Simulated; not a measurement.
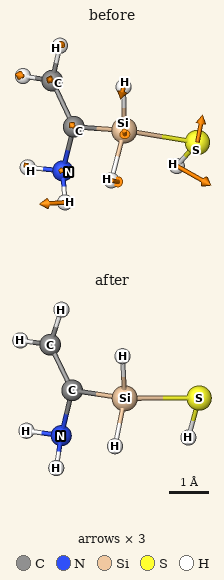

The structure of C2H7NSSi before (top) and after (bottom) a relaxation, at one scale. The orange arrows give the displacements, 3 times their true length.

Style: ball-and-stick. Shown at a tilt.

The run prepares the start of a later molecular dynamics calculation, from a guessed geometry.

Method: RKS PBE0/STO-3G. (no spin polarisation; force threshold 0.02 eV/Å; at most 40 steps)

**Summarise the run.**

The atom that moves furthest after the best rigid fit is an H atom (0.41 Å). Largest moves by element: H 0.41 Å, S 0.25 Å, Si 0.15 Å, C 0.08 Å, N 0.05 Å. Near-neighbour distances that change, for instance: H–Si 1.537 → 1.450 Å, C–Si 1.946 → 1.873 Å, C–H 1.162 → 1.093 Å, H–N 0.987 → 1.049 Å. Bond angles that change, for instance: C–Si–S 104.4° → 112.6°, C–C–Si 115.3° → 122.8°, H–N–H 112.9° → 106.5°. Among other motions, groups turn about S–Si by about 25°. Over 10 geometry steps the energy falls by 14.4 kcal/mol. The largest force component goes from 4.3 to 0.018 eV/Å. The run took 22 s on 1 thread of Arm Neoverse V2 (shared host), peak memory 0.14 GiB.

Limits of the set-up: STO-3G is a minimal basis, so the numbers are rough.
